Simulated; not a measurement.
# ScAlN₂: infrared lines

ScAlN₂ (space group R3̄m, No. 166), a = 3.031 Å and c = 14.679 Å. The modes were computed with PBEsol by linear response, at the computed lattice constants. Each line is drawn with a width of 6 cm⁻¹, chosen for the plot; the lines are those of transverse modes, and the longitudinal ones of polar modes lie higher.

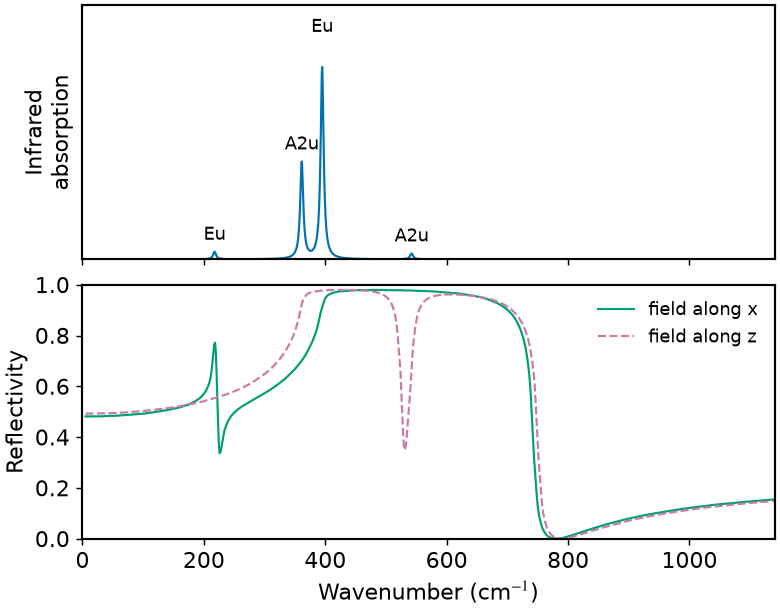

The primitive cell has four atoms, so there are 9 optical modes at the zone centre; they fall on six frequencies. The strongest infrared line is the Eu one at 394.8 cm⁻¹. With the field along x more than 80 % of the light is reflected from about 380 to 725 cm⁻¹: the reststrahlen band. The reflectivity treats each mode as an oscillator whose damping is assumed to be 2 % of its frequency.

| frequency (cm⁻¹) | modes | symmetry | infrared (strongest = 100) |
| --- | --- | --- | --- |
| 217.6 | 2 | Eu | 4.0 |
| 361.2 | 1 | A2u | 50 |
| 394.8 | 2 | Eu | 100 |
| 461.5 | 2 | Eg | 0 |
| 542.2 | 1 | A2u | 3.1 |
| 681.4 | 1 | A1g | 0 |

This is a hypothetical crystal: its structure was drawn up for calculations, not measured.

Run time: 3.4 min on 2 threads of Arm Neoverse V2, shared host (DFPT phonons, PBEsol, ScAlN2, 4 atoms, k-mesh 12×12×12, cutoff 420 eV).
